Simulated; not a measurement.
```sh
dft run in.yaml --threads 2 --pin off --events-out ev --progress --plain --max-ram 4352MiB
```

```yaml
crystal:
  periodic: [false, false, false]
  atoms:
    - {symbol: C, position_ang: [-0.963159, -0.191577, -0.757611]}
    - {symbol: N, position_ang: [0.000013, -0.000007, -0.000017]}
    - {symbol: C, position_ang: [0.963159, 0.191572, 0.757607]}
    - {symbol: H, position_ang: [-1.971112, 0.041445, -0.414119]}
    - {symbol: H, position_ang: [-0.789136, -0.590456, -1.757043]}
    - {symbol: H, position_ang: [1.469402, 1.156920, 0.748958]}
    - {symbol: H, position_ang: [1.290833, -0.607901, 1.422226]}
basis:
  gaussian: {orbitals: def2-TZVPP}
total_charge: 1
hamiltonian: {xc: {name: wB97M-V}}
```

Describe the molecule in this file.

The species is C2H4N(+). The point group is D2d. Coordination: 2 C trigonal planar; 1 N linear.

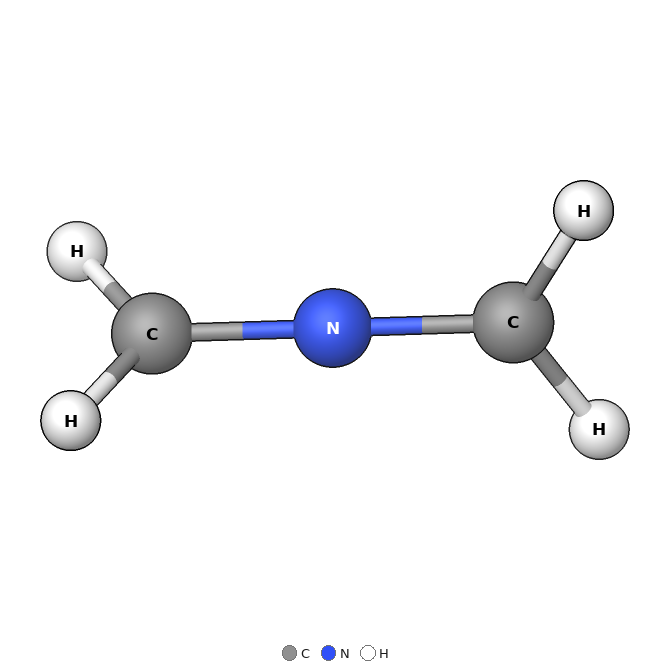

Run time: the wB97M-V/def2-TZVPP run behind this (7 atoms in its input) needed 2.4 s (wall time) on 2 threads of Intel Xeon Platinum 8488C. The host was shared with other jobs. The program was a development build.
